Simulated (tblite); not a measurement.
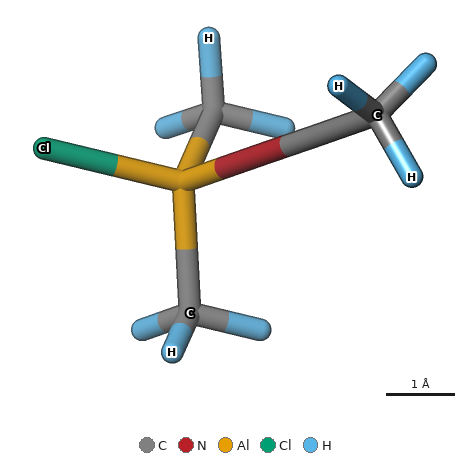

*The input geometry (stick view, seen at a tilt). Sticks mark near contacts.*

Run report: C₄H₉AlClN, geometry relaxation (part 1 of 4)

C₄H₉AlClN, SMILES CC#[N+][Al-]([CH3])([CH3])[Cl], computed with GFN2-xTB geometry optimisation, gas phase (tblite 0.8.0).

It belongs to a series of runs on one base structure; here: H on Al replaced by CH3.

## Input file
```
{"job": {"kind": "relax", "xc": "GFN2-xTB", "basis": "xTB"}, "charge": 0, "multiplicity": 1}
C      3.418300    -0.311800    -0.291200
C      1.977000    -0.185100    -0.006000
N      0.861900    -0.098900     0.239600
Al    -0.970000     0.064600     0.601800
C     -1.953500    -1.434000    -0.262000
C     -1.649600     1.794300    -0.086600
Cl    -1.284100    -0.035300     2.791200
H      3.981000    -0.411200     0.662600
H      3.759000     0.596500    -0.824500
H      3.578500    -1.202100    -0.922300
H     -1.795300    -1.383800    -1.367600
H     -3.039200    -1.343200    -0.046400
H     -1.580900    -2.400200     0.126700
H     -1.480700     1.839500    -1.183500
H     -2.731200     1.892600     0.139100
H     -1.099000     2.626900     0.417800
```

The first line tells a small driver script what to run in tblite; the rest is the geometry in Å.

Run as:
```bash
OMP_NUM_THREADS=1 python <driver script> task.json out
```

## Log
```
step      E/eV     max force
  0    -590.38703    2.995
  1    -590.59328    3.405
  2    -590.78547    3.026
  3    -590.87478    0.510
  4    -590.89327    0.343
  5    -590.91810    0.453
  6    -590.93399    0.469
  7    -590.95380    0.300
  8    -590.96649    0.283
  9    -590.97628    0.251
 10    -590.98174    0.282
 11    -590.98627    0.251
 12    -590.99165    0.173
 13    -590.99691    0.242
 14    -591.00126    0.231
 15    -591.00470    0.147
 16    -591.00782    0.161
 17    -591.01170    0.167
 18    -591.01622    0.270
 19    -591.02029    0.275
 20    -591.02360    0.181
 21    -591.02662    0.147
 22    -591.02958    0.147
 23    -591.03217    0.128
 24    -591.03374    0.084
 25    -591.03442    0.071
 26    -591.03483    0.055
 27    -591.03539    0.072
 28    -591.03633    0.102
 29    -591.03779    0.141
 30    -591.03961    0.149
 31    -591.04147    0.115
 32    -591.04341    0.128
 33    -591.04556    0.156
 34    -591.04732    0.117
 35    -591.04818    0.057
 36    -591.04844    0.027
 37    -591.04853    0.025
 38    -591.04860    0.023
 39    -591.04873    0.028
 40    -591.04893    0.041
 41    -591.04925    0.057
 42    -591.04967    0.082
 43    -591.05023    0.095
 44    -591.05090    0.084
 45    -591.05155    0.052
 46    -591.05197    0.038
 47    -591.05217    0.032
 48    -591.05232    0.034
 49    -591.05254    0.032
 50    -591.05293    0.035
 51    -591.05347    0.041
 52    -591.05400    0.041
 53    -591.05437    0.041
 54    -591.05461    0.036
 55    -591.05484    0.041
 56    -591.05500    0.025
 57    -591.05510    0.023
 58    -591.05515    0.017
 59    -591.05522    0.017
 60    -591.05530    0.019
 61    -591.05545    0.026
 62    -591.05561    0.039
 63    -591.05574    0.040
 64    -591.05584    0.031
 65    -591.05592    0.025
 66    -591.05599    0.027
 67    -591.05610    0.035
 68    -591.05631    0.048
 69    -591.05673    0.063
 70    -591.05747    0.081
 71    -591.05850    0.093
 72    -591.05975    0.096
 73    -591.06102    0.081
 74    -591.06161    0.149
 75    -591.06208    0.065
 76    -591.06284    0.077
 77    -591.06352    0.137
 78    -591.06381    0.036
 79    -591.06400    0.023
 80    -591.06411    0.030
 81    -591.06418    0.013
 82    -591.06423    0.014
 83    -591.06427    0.015
 84    -591.06430    0.017
 85    -591.06433    0.009
```

## Trajectory as extended XYZ (Å, eV, eV/Å), 50 of the 86 frames kept, from step=0 to step=85
```
16
Properties=species:S:1:pos:R:3:forces:R:3 step=0 energy=-590.38703
C     3.4183   -0.3118   -0.2912   -1.0460   0.2170   0.2860
C     1.9770   -0.1851   -0.0060    2.4270  -0.2380  -0.2910
N     0.8619   -0.0989    0.2396    0.0950   0.0080  -0.0590
Al   -0.9700    0.0646    0.6018   -2.3220   0.0010   1.8920
C    -1.9535   -1.4340   -0.2620    0.5190  -0.1040  -0.3410
C    -1.6496    1.7943   -0.0866    0.6980   0.3240   0.0120
Cl   -1.2841   -0.0353    2.7912    0.5880   0.0270  -1.2760
H     3.9810   -0.4112    0.6626   -0.4430   0.0390  -0.5960
H     3.7590    0.5965   -0.8245   -0.1830  -0.4750   0.2600
H     3.5785   -1.2021   -0.9223   -0.0500   0.3810   0.2850
H    -1.7953   -1.3838   -1.3676   -0.3380  -0.4040   0.7120
H    -3.0392   -1.3432   -0.0464    0.7170  -0.1560  -0.1800
H    -1.5809   -2.4002    0.1267   -0.4690   0.1130  -0.4550
H    -1.4807    1.8395   -1.1835   -0.2960   0.4120   0.5910
H    -2.7312    1.8926    0.1391    0.7020   0.0270  -0.2270
H    -1.0990    2.6269    0.4178   -0.6010  -0.1730  -0.6130
16
Properties=species:S:1:pos:R:3:forces:R:3 step=2 energy=-590.78547
C     3.3812   -0.3033   -0.2812    1.4880  -0.3140  -0.5170
C     2.0245   -0.1910   -0.0038    1.3610  -0.0950  -0.2290
N     0.9250   -0.1030    0.2238   -2.9440   0.2360   0.6580
Al   -1.0893    0.0645    0.7027   -0.3340   0.0880  -0.3430
C    -1.9277   -1.4384   -0.2760   -0.0100   0.2930   0.8320
C    -1.6161    1.8074   -0.0855   -0.3530  -0.9140   0.1630
Cl   -1.2522   -0.0339    2.7231    0.2520  -0.0530   0.4390
H     3.9580   -0.4092    0.6323    0.0170  -0.0190   0.2270
H     3.7494    0.5724   -0.8111   -0.0540   0.1520  -0.0680
H     3.5757   -1.1816   -0.9069   -0.0950   0.0560   0.0520
H    -1.8126   -1.4058   -1.3340    0.0410  -0.1640  -0.7900
H    -3.0007   -1.3521   -0.0564    0.0970  -0.1290  -0.0950
H    -1.6054   -2.3969    0.1023   -0.0350  -0.5560  -0.0960
H    -1.4958    1.8623   -1.1541    0.0420   0.2360  -0.3670
H    -2.6929    1.8947    0.1267    0.1940   0.1290  -0.0840
H    -1.1287    2.6228    0.3866    0.3330   1.0560   0.2170
16
Properties=species:S:1:pos:R:3:forces:R:3 step=3 energy=-590.87478
C     3.4013   -0.3074   -0.2878    0.2460  -0.0450  -0.0790
C     2.0215   -0.1905   -0.0033   -0.4850   0.0360   0.1530
N     0.9012   -0.1011    0.2293   -0.0430   0.0100   0.0470
Al   -1.0839    0.0653    0.6926   -0.3630   0.0340   0.1030
C    -1.9298   -1.4350   -0.2662    0.1470   0.0140   0.1230
C    -1.6224    1.7969   -0.0839    0.1350  -0.1250   0.1180
Cl   -1.2518   -0.0345    2.7320    0.2760  -0.0340   0.1460
H     3.9598   -0.4095    0.6368    0.0670  -0.0270   0.1770
H     3.7496    0.5756   -0.8128    0.0310   0.1680  -0.1050
H     3.5750   -1.1824   -0.9074    0.0150  -0.1290  -0.0910
H    -1.8109   -1.4060   -1.3447   -0.0300  -0.1670  -0.1350
H    -3.0023   -1.3528   -0.0567    0.0500  -0.1210  -0.0620
H    -1.6041   -2.4030    0.1030   -0.1040  -0.3610  -0.1400
H    -1.4943    1.8632   -1.1601   -0.0130   0.2010  -0.0950
H    -2.6934    1.8959    0.1267    0.0830   0.1160  -0.0680
H    -1.1230    2.6343    0.3911   -0.0130   0.4310  -0.0940
16
Properties=species:S:1:pos:R:3:forces:R:3 step=5 energy=-590.91810
C     3.4103   -0.3087   -0.2909   -0.3250   0.0590   0.1100
C     2.0122   -0.1902    0.0032   -0.0230  -0.0020   0.0070
N     0.8914   -0.0998    0.2340    0.1060  -0.0030   0.0340
Al   -1.1197    0.0673    0.7084    0.0420  -0.0140  -0.0430
C    -1.9185   -1.4382   -0.2608   -0.0280  -0.3330  -0.1930
C    -1.6106    1.7939   -0.0782    0.0790   0.4380  -0.0850
Cl   -1.2292   -0.0369    2.7379    0.2110  -0.0380   0.3220
H     3.9611   -0.4110    0.6440    0.0100  -0.0050  -0.0110
H     3.7500    0.5828   -0.8175   -0.0130  -0.0110  -0.0020
H     3.5755   -1.1878   -0.9111    0.0110  -0.0190  -0.0200
H    -1.8145   -1.4194   -1.3493    0.0250  -0.0740   0.0980
H    -2.9944   -1.3621   -0.0620   -0.0030  -0.0980  -0.0260
H    -1.6140   -2.4260    0.0904   -0.0680  -0.1530  -0.1120
H    -1.4965    1.8787   -1.1615    0.0360   0.0610   0.0720
H    -2.6833    1.9041    0.1209    0.0130   0.0920  -0.0190
H    -1.1273    2.6624    0.3811   -0.0720   0.1020  -0.1320
16
Properties=species:S:1:pos:R:3:forces:R:3 step=7 energy=-590.95380
C     3.4041   -0.3078   -0.2889   -0.2290   0.0210   0.0700
C     2.0018   -0.1901    0.0105    0.1950  -0.0150  -0.0660
N     0.8824   -0.0981    0.2429    0.0350  -0.0030   0.0510
Al   -1.1552    0.0688    0.7226    0.2870  -0.0200  -0.0530
C    -1.9095   -1.4632   -0.2643   -0.1380  -0.2140  -0.0730
C    -1.5954    1.8171   -0.0770   -0.0990   0.2770  -0.0580
Cl   -1.1889   -0.0423    2.7658    0.1450  -0.0200   0.0890
H     3.9618   -0.4126    0.6493   -0.1100   0.0290  -0.1930
H     3.7481    0.5878   -0.8214   -0.1130  -0.1980   0.1320
H     3.5755   -1.1921   -0.9144   -0.0670   0.1870   0.1320
H    -1.8157   -1.4395   -1.3512    0.0930  -0.0050   0.0170
H    -2.9862   -1.3799   -0.0699   -0.0800  -0.0990  -0.0100
H    -1.6291   -2.4638    0.0689    0.0130  -0.0870  -0.0380
H    -1.4955    1.9001   -1.1602    0.1070  -0.0250   0.0010
H    -2.6710    1.9202    0.1132   -0.0630   0.1050   0.0210
H    -1.1350    2.7042    0.3625    0.0250   0.0690  -0.0230
16
Properties=species:S:1:pos:R:3:forces:R:3 step=9 energy=-590.97628
C     3.3906   -0.3067   -0.2847    0.0440  -0.0230  -0.0160
C     1.9973   -0.1901    0.0131   -0.0200   0.0010   0.0080
N     0.8796   -0.0973    0.2516   -0.0320   0.0010   0.0430
Al   -1.1562    0.0687    0.7252    0.1910  -0.0050  -0.0030
C    -1.9119   -1.4892   -0.2686   -0.0370   0.0640   0.1000
C    -1.5923    1.8445   -0.0781   -0.0710  -0.0930   0.0510
Cl   -1.1548   -0.0469    2.7889    0.1170   0.0000  -0.2220
H     3.9568   -0.4121    0.6439   -0.0840   0.0210  -0.0480
H     3.7404    0.5816   -0.8171   -0.1010  -0.0530   0.0650
H     3.5713   -1.1855   -0.9098   -0.0940   0.0730   0.0660
H    -1.8101   -1.4521   -1.3534    0.0780   0.0020  -0.0160
H    -2.9879   -1.3976   -0.0754   -0.0860  -0.1130  -0.0270
H    -1.6369   -2.4946    0.0538    0.0250  -0.0480  -0.0090
H    -1.4875    1.9119   -1.1613    0.0900  -0.0240  -0.0190
H    -2.6690    1.9377    0.1099   -0.0670   0.1270   0.0070
H    -1.1369    2.7368    0.3507    0.0490   0.0720   0.0210
16
Properties=species:S:1:pos:R:3:forces:R:3 step=10 energy=-590.98174
C     3.3865   -0.3067   -0.2835    0.0550  -0.0170  -0.0170
C     1.9961   -0.1900    0.0133   -0.1000   0.0050   0.0420
N     0.8789   -0.0972    0.2547   -0.0350   0.0020   0.0310
Al   -1.1477    0.0684    0.7236    0.0810   0.0010  -0.0090
C    -1.9145   -1.4947   -0.2682    0.0140   0.0940   0.0980
C    -1.5942    1.8504   -0.0777   -0.0160  -0.1220   0.0650
Cl   -1.1450   -0.0480    2.7901    0.1220   0.0020  -0.2540
H     3.9536   -0.4114    0.6410   -0.0400   0.0080   0.0500
H     3.7360    0.5784   -0.8142   -0.0670   0.0490   0.0050
H     3.5680   -1.1820   -0.9070   -0.0800  -0.0290  -0.0040
H    -1.8063   -1.4542   -1.3539    0.0530  -0.0010   0.0270
H    -2.9916   -1.4043   -0.0770   -0.0470  -0.1090  -0.0370
H    -1.6374   -2.5021    0.0507    0.0100  -0.0030  -0.0120
H    -1.4830    1.9129   -1.1621    0.0600  -0.0180   0.0230
H    -2.6714    1.9448    0.1098   -0.0280   0.1190  -0.0110
H    -1.1358    2.7446    0.3489    0.0180   0.0190   0.0020
16
Properties=species:S:1:pos:R:3:forces:R:3 step=12 energy=-590.99165
C     3.3799   -0.3071   -0.2814   -0.0410   0.0140   0.0160
C     1.9906   -0.1899    0.0162   -0.1020   0.0020   0.0610
N     0.8744   -0.0967    0.2620   -0.0150   0.0020   0.0000
Al   -1.1312    0.0680    0.7197   -0.1240   0.0140  -0.1070
C    -1.9176   -1.5001   -0.2631    0.0440   0.0190   0.0040
C    -1.5969    1.8557   -0.0736    0.0550  -0.0090   0.0280
Cl   -1.1193   -0.0500    2.7775    0.1300  -0.0060  -0.1140
H     3.9461   -0.4098    0.6403    0.0130  -0.0100   0.1340
H     3.7247    0.5771   -0.8097   -0.0180   0.1370  -0.0600
H     3.5575   -1.1793   -0.9034   -0.0440  -0.1290  -0.0760
H    -1.7969   -1.4578   -1.3511    0.0110   0.0190   0.1060
H    -2.9993   -1.4226   -0.0824    0.0460  -0.0650  -0.0400
H    -1.6382   -2.5140    0.0444    0.0070   0.0920   0.0080
H    -1.4719    1.9137   -1.1601    0.0000  -0.0280   0.0970
H    -2.6757    1.9642    0.1083    0.0610   0.0610  -0.0400
H    -1.1339    2.7574    0.3449   -0.0240  -0.1120  -0.0170
16
Properties=species:S:1:pos:R:3:forces:R:3 step=14 energy=-591.00126
C     3.3720   -0.3069   -0.2788   -0.0760   0.0180   0.0290
C     1.9813   -0.1900    0.0233    0.0300  -0.0060   0.0190
N     0.8661   -0.0958    0.2702   -0.0300   0.0030  -0.0270
Al   -1.1284    0.0688    0.7110   -0.1800   0.0150  -0.1440
C    -1.9172   -1.5048   -0.2564   -0.0090  -0.0590  -0.0700
C    -1.5957    1.8598   -0.0672    0.0170   0.0790  -0.0360
Cl   -1.0803   -0.0527    2.7565    0.1170  -0.0150   0.0910
H     3.9378   -0.4088    0.6470   -0.0170  -0.0070   0.0200
H     3.7106    0.5834   -0.8081   -0.0280   0.0180  -0.0080
H     3.5429   -1.1831   -0.9033   -0.0310  -0.0150  -0.0030
H    -1.7867   -1.4616   -1.3422    0.0060   0.0520   0.0290
H    -3.0027   -1.4472   -0.0913    0.0550   0.0040  -0.0180
H    -1.6390   -2.5225    0.0373    0.0670   0.0870   0.0770
H    -1.4607    1.9142   -1.1519   -0.0190  -0.0450   0.0310
H    -2.6743    1.9894    0.1033    0.0600  -0.0090  -0.0370
H    -1.1334    2.7665    0.3393    0.0380  -0.1210   0.0470
16
Properties=species:S:1:pos:R:3:forces:R:3 step=16 energy=-591.00782
C     3.3643   -0.3061   -0.2760   -0.0100  -0.0030   0.0120
C     1.9749   -0.1903    0.0299    0.0200   0.0030  -0.0100
N     0.8592   -0.0951    0.2731   -0.0530   0.0030  -0.0410
Al   -1.1405    0.0704    0.6985   -0.0640  -0.0020   0.0420
C    -1.9169   -1.5098   -0.2554   -0.0270  -0.0100  -0.0370
C    -1.5938    1.8648   -0.0648   -0.0300  -0.0030  -0.0440
Cl   -1.0462   -0.0554    2.7461    0.0870  -0.0110   0.0630
H     3.9307   -0.4085    0.6524   -0.0370   0.0020  -0.0690
H     3.6990    0.5884   -0.8073   -0.0420  -0.0810   0.0440
H     3.5309   -1.1859   -0.9029   -0.0270   0.0890   0.0650
H    -1.7797   -1.4608   -1.3360    0.0170   0.0360  -0.1130
H    -3.0013   -1.4631   -0.0986   -0.0360   0.0210  -0.0040
H    -1.6346   -2.5227    0.0384    0.1160   0.0030   0.1050
H    -1.4546    1.9120   -1.1456    0.0030  -0.0200  -0.1010
H    -2.6694    2.0055    0.0973   -0.0380  -0.0110  -0.0160
H    -1.1295    2.7655    0.3395    0.1210  -0.0160   0.1050
16
Properties=species:S:1:pos:R:3:forces:R:3 step=17 energy=-591.01170
C     3.3587   -0.3055   -0.2737    0.0230  -0.0120   0.0030
C     1.9711   -0.1903    0.0336   -0.0430   0.0120  -0.0140
N     0.8547   -0.0947    0.2731   -0.0610   0.0040  -0.0480
Al   -1.1493    0.0712    0.6910    0.0120  -0.0110   0.1660
C    -1.9176   -1.5128   -0.2564   -0.0170   0.0320  -0.0110
C    -1.5937    1.8679   -0.0650   -0.0360  -0.0540  -0.0350
Cl   -1.0241   -0.0572    2.7414    0.0650  -0.0070   0.0130
H     3.9256   -0.4083    0.6539   -0.0210   0.0020  -0.0650
H     3.6910    0.5893   -0.8057   -0.0320  -0.0810   0.0450
H     3.5230   -1.1854   -0.9011   -0.0170   0.0900   0.0640
H    -1.7751   -1.4584   -1.3350    0.0130   0.0030  -0.1480
H    -3.0016   -1.4714   -0.1029   -0.0730   0.0100  -0.0080
H    -1.6279   -2.5210    0.0430    0.1160  -0.0190   0.0870
H    -1.4511    1.9091   -1.1444    0.0130   0.0110  -0.1370
H    -2.6677    2.0142    0.0933   -0.0770   0.0060  -0.0100
H    -1.1235    2.7621    0.3433    0.1330   0.0160   0.0990
16
Properties=species:S:1:pos:R:3:forces:R:3 step=19 energy=-591.02029
C     3.3443   -0.3042   -0.2671    0.0040  -0.0070   0.0110
C     1.9592   -0.1896    0.0412   -0.1450   0.0230  -0.0190
N     0.8407   -0.0936    0.2695   -0.0570   0.0040  -0.0620
Al   -1.1661    0.0725    0.6823    0.1030  -0.0160   0.2540
C    -1.9208   -1.5178   -0.2605    0.0140   0.0730   0.0130
C    -1.5954    1.8729   -0.0677   -0.0110  -0.0730  -0.0100
Cl   -0.9696   -0.0619    2.7307    0.0180  -0.0020  -0.0080
H     3.9132   -0.4077    0.6553    0.0350  -0.0020   0.0210
H     3.6709    0.5884   -0.8000    0.0140   0.0030   0.0020
H     3.5035   -1.1810   -0.8943    0.0130  -0.0060  -0.0010
H    -1.7635   -1.4524   -1.3388   -0.0170  -0.0860  -0.0580
H    -3.0063   -1.4905   -0.1137   -0.0410  -0.0400  -0.0380
H    -1.6050   -2.5145    0.0589    0.0500   0.0370  -0.0170
H    -1.4421    1.9025   -1.1479    0.0130   0.0830  -0.0610
H    -2.6683    2.0352    0.0833   -0.0440   0.0470  -0.0190
H    -1.1024    2.7507    0.3574    0.0510  -0.0380  -0.0070
16
Properties=species:S:1:pos:R:3:forces:R:3 step=21 energy=-591.02662
C     3.3329   -0.3035   -0.2614   -0.0620   0.0100   0.0210
C     1.9452   -0.1880    0.0441   -0.0500   0.0080  -0.0340
N     0.8250   -0.0923    0.2632   -0.0300   0.0040  -0.0660
Al   -1.1722    0.0724    0.6918    0.0480   0.0040   0.0260
C    -1.9221   -1.5179   -0.2634    0.0150   0.0480   0.0010
C    -1.5970    1.8734   -0.0708    0.0080  -0.0210   0.0000
Cl   -0.9303   -0.0655    2.7268    0.0010  -0.0070   0.1120
H     3.9069   -0.4076    0.6572    0.0140   0.0010   0.0450
H     3.6581    0.5875   -0.7958    0.0230   0.0390  -0.0090
H     3.4912   -1.1781   -0.8894    0.0130  -0.0500  -0.0240
H    -1.7569   -1.4548   -1.3448   -0.0300  -0.0940   0.0830
H    -3.0113   -1.5065   -0.1239    0.0520  -0.0590  -0.0470
H    -1.5864   -2.5079    0.0680   -0.0150   0.1030  -0.0750
H    -1.4352    1.9043   -1.1536    0.0000   0.0770   0.0770
H    -2.6705    2.0527    0.0750    0.0570   0.0500  -0.0260
H    -1.0851    2.7405    0.3656   -0.0430  -0.1120  -0.0850
16
Properties=species:S:1:pos:R:3:forces:R:3 step=23 energy=-591.03217
C     3.3204   -0.3026   -0.2557   -0.0340   0.0070  -0.0050
C     1.9294   -0.1860    0.0442    0.0730  -0.0100  -0.0440
N     0.8074   -0.0907    0.2531    0.0050   0.0040  -0.0650
Al   -1.1754    0.0728    0.7041   -0.0160   0.0130  -0.1250
C    -1.9218   -1.5145   -0.2647   -0.0030   0.0040   0.0050
C    -1.5977    1.8712   -0.0729    0.0000   0.0030   0.0070
Cl   -0.8941   -0.0693    2.7322   -0.0180  -0.0050   0.1270
H     3.9015   -0.4072    0.6613   -0.0700   0.0110  -0.0060
H     3.6481    0.5887   -0.7922   -0.0060  -0.0060   0.0240
H     3.4812   -1.1779   -0.8860   -0.0110   0.0020   0.0200
H    -1.7532   -1.4650   -1.3458    0.0000  -0.0220   0.0770
H    -3.0122   -1.5257   -0.1365    0.0560  -0.0350  -0.0130
H    -1.5716   -2.4976    0.0697   -0.0130   0.0580  -0.0320
H    -1.4289    1.9128   -1.1543    0.0050   0.0110   0.0790
H    -2.6682    2.0728    0.0655    0.0660   0.0270  -0.0070
H    -1.0724    2.7273    0.3665   -0.0330  -0.0620  -0.0420
16
Properties=species:S:1:pos:R:3:forces:R:3 step=24 energy=-591.03374
C     3.3163   -0.3023   -0.2542    0.0010   0.0010  -0.0170
C     1.9254   -0.1855    0.0432    0.0620  -0.0100  -0.0400
N     0.8027   -0.0902    0.2479    0.0120   0.0040  -0.0620
Al   -1.1762    0.0732    0.7051   -0.0180   0.0070  -0.0800
C    -1.9218   -1.5120   -0.2647   -0.0020  -0.0060   0.0130
C    -1.5983    1.8693   -0.0733    0.0000  -0.0020   0.0120
Cl   -0.8845   -0.0705    2.7357   -0.0290  -0.0010   0.0670
H     3.8982   -0.4069    0.6627   -0.0830   0.0110  -0.0110
H     3.6450    0.5891   -0.7906   -0.0090  -0.0130   0.0260
H     3.4778   -1.1780   -0.8846   -0.0130   0.0140   0.0270
H    -1.7522   -1.4682   -1.3442    0.0160   0.0080   0.0240
H    -3.0112   -1.5319   -0.1406    0.0200  -0.0220   0.0050
H    -1.5668   -2.4916    0.0701    0.0040   0.0060   0.0010
H    -1.4269    1.9152   -1.1527    0.0130  -0.0110   0.0290
H    -2.6662    2.0791    0.0626    0.0290   0.0210   0.0060
H    -1.0690    2.7202    0.3663   -0.0010  -0.0060  -0.0010
```

Cost: the GFN2-xTB geometry optimisation behind this (16 atoms in its input) needed 1.1 s on one thread of Arm Neoverse N1, with a peak memory of 0.18 GiB. The host was shared with other jobs.
